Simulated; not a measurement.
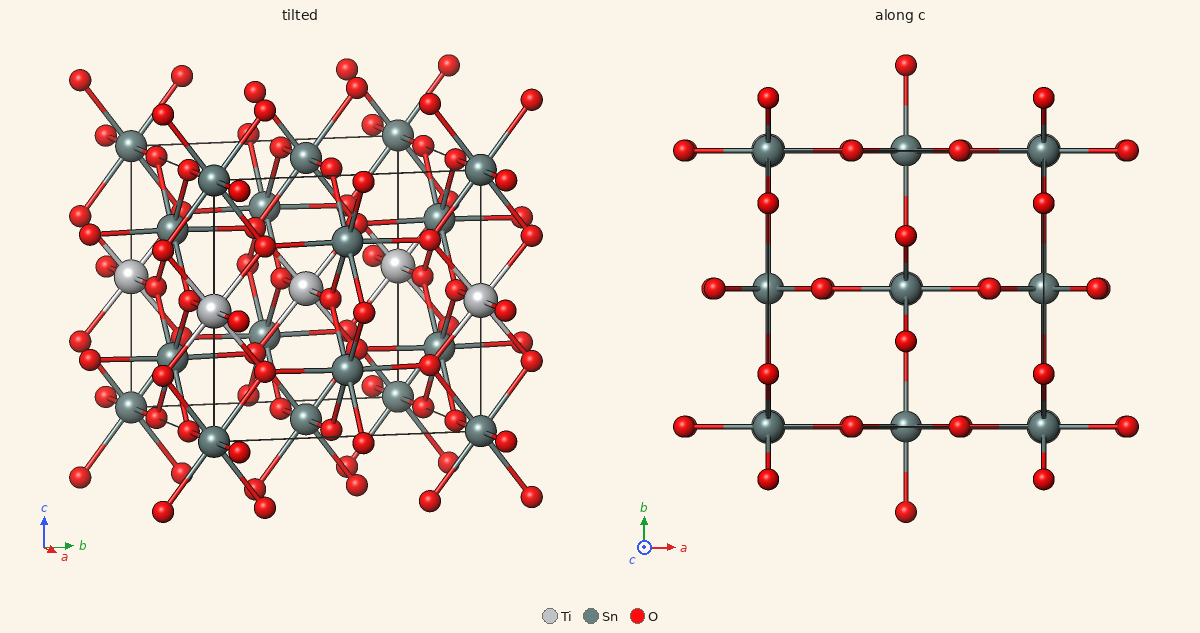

Shown here is a ball-and-stick view of the crystal, taken slightly off an axis and along the c axis. Atoms at the boundary of the conventional unit cell (the box) are drawn once for each face, edge or corner they touch. Some atoms of the next cells are drawn as well.

TiSn3O8, space group Cmmm (No. 65), a = 6.664 Å, b = 6.677 Å, c = 6.296 Å, α = 90.00°, β = 90.00°, γ = 90.00°. Starting structure: a structure type filled with these elements by a generator (whether the compound takes this form wasn't checked). Earlier steps of the study, as a rule a relaxation of our own, may have changed the cell and positions, so they can lie some per cent off the listed ones. An electronic-structure calculation with the program was run on it.

This one geometry was computed with an electronic-structure code (DFT, plane waves, PAW) at five levels of theory: HSE06, PBE with spin-orbit coupling, r2SCAN, PBE and PBE0. It was relaxed beforehand with r2SCAN.

> Which level gives the highest pressure at this volume, and what does that say about its equilibrium volume?

Highest: PBE with spin-orbit coupling (7.2 GPa) and PBE (7.2 GPa), which points to the largest equilibrium volume. Lowest, with the smallest volume: HSE06 (-1.8 GPa) and PBE0 (-1.9 GPa). Levels within 0.5 GPa of each other can't be told apart.

> How does the band gap change with the level of theory?

PBE: a gap of 1.91 eV, indirect; PBE with spin-orbit coupling: a gap of 1.91 eV, indirect; r2SCAN: a gap of 2.40 eV, indirect; HSE06: a gap of 3.71 eV, indirect; PBE0: a gap of 4.48 eV, indirect.

> Collect the results in a table.

| level | cutoff (eV) | k-mesh of the run's cell | gap (eV) | pressure (GPa) |
| --- | --- | --- | --- | --- |
| HSE06 | 420 | 4×4×2 | 3.71 | -1.8 |
| PBE with spin-orbit coupling | 420 | 6×6×4 | 1.91 | 7.2 |
| r2SCAN | 500 | 6×6×4 | 2.40 | 0.0 |
| PBE | 420 | 6×6×4 | 1.91 | 7.2 |
| PBE0 | 420 | 4×4×2 | 4.48 | -1.9 |

Gaps are taken on the k-mesh, the band path or extra points of each run.

Run times: 5 timed runs behind this (inputs of 12 atoms) took 11 to 48 s of wall time each (median 19 s), on one NVIDIA H100 GPU, with 2 threads of AMD EPYC 7R13 (Zen 3). For example: r2SCAN single point, 14 s; PBE band structure, 19 s; PBE0 single point, 45 s; HSE06 single point, 48 s. The times give a sense of scale, and aren't a controlled comparison. The hosts were shared, and the program was a development build.
